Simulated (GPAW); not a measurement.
# Eigenchannels: B chain with a C atom on top of one atom

The transmission of a B chain with a C atom on top of one atom is taken apart here into eigenchannels, independent ways through the junction (PBE in GPAW, DZP basis). They are numbered by size at each energy, so that one number can stand for different waves at different energies. The atoms stand where they were built, without relaxation. Both spins are treated alike.

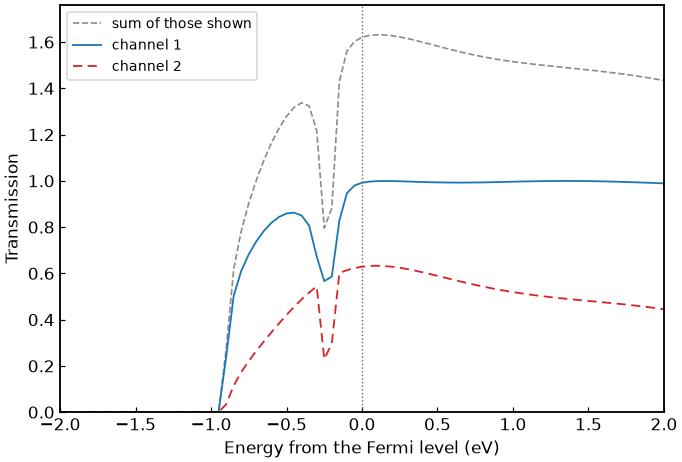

At the Fermi level channel 1, channel 2 and channel 3 pass 0.99, 0.63 and 0.00 of an electron wave for each spin; at low temperature one of them carries about 60 % of the current. In this window channel 2 passes more than a tenth only from −0.85 eV on. The leads are straight, evenly spaced chains, which a free chain of such atoms needn't be.

Unless a measurement is named, the values are calculated.

Cost of the run (GPAW, transmission, PBE, LCAO, B13C, 14 atoms, k-mesh 1×1×4, basis dzp, transverse mesh 1×1): 30 s of wall time on 1 thread of Arm Neoverse V2, shared host.
